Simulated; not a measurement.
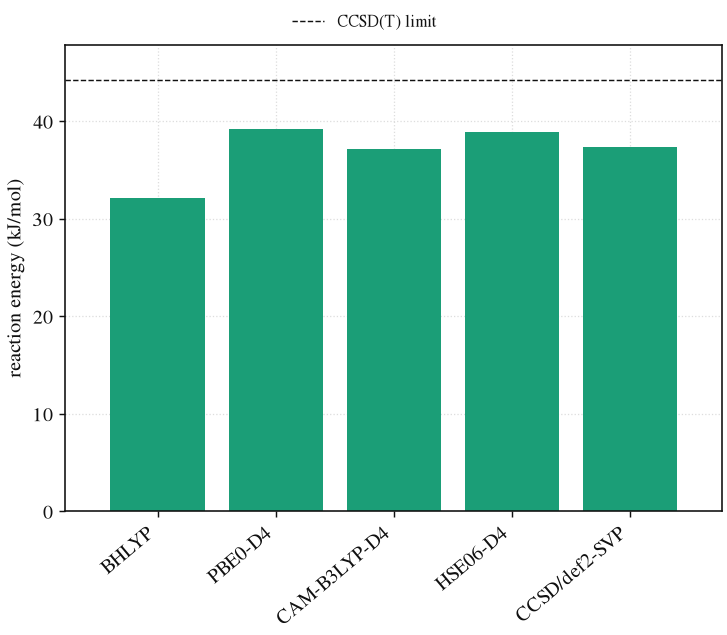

Electronic reaction energy of C₃H₈S₂ (SCCCS) + NH₃ (N) → CH₅NS (NCS) + C₂H₆S (CCS) (SMILES in brackets) at several levels (functionals in def2-TZVPP unless a basis is named), isolated molecules at PBE0-D4 triple-zeta geometries, minima by their frequencies, no zero-point or thermal terms. The line is frozen-core CCSD(T) at the basis limit (MP2 extrapolated from triple and quadruple zeta, plus CCSD(T) less MP2 in a smaller set). No dispersion term is added to BHLYP. The distance of CCSD/def2-SVP to the limit includes basis error.

> Which level comes closest to the line (CCSD(T) limit), and which misses most?

Closest PBE0-D4 (39.2 kJ/mol), against 44.2 kJ/mol; farthest BHLYP (32.1 kJ/mol).

> What do zero-point energy and temperature add?

Zero-point change 2.6 kJ/mol; at 298.15 K and 1 bar the CCSD(T) limit plus thermal terms gives an enthalpy of reaction of 44.4 and a free energy of 38.5 kJ/mol (harmonic PBE0-D4 modes, ideal gas).

Known limits of this run: one conformer of each flexible molecule.
